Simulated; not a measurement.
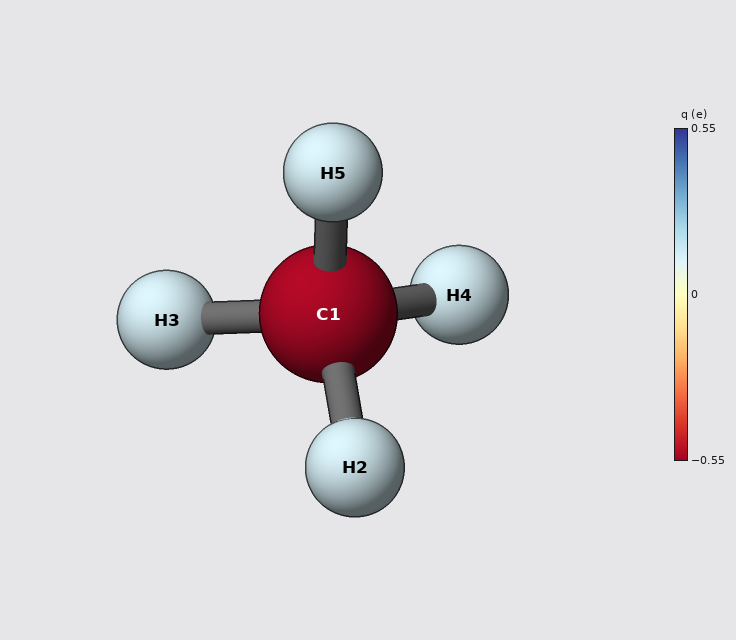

Atoms are coloured by their Mulliken charges. The geometry was computed by an optimisation with PBE0-D4/def2-TZVP. Method: RKS PBE0-D4/def2-TZVP.

List the Mulliken charges.

```tsv
atom	value (e)
C1	−0.53
H2	0.13
H3	0.13
H4	0.13
H5	0.13
```

Mulliken values depend strongly on the basis set and can even reverse the polarity of a bond.

The PBE0-D4/def2-TZVP relaxation behind this (5 atoms in its input) needed 0.66 s (wall time) on 8 threads of Arm Neoverse V1. The host was shared with other jobs. The program was a development build.
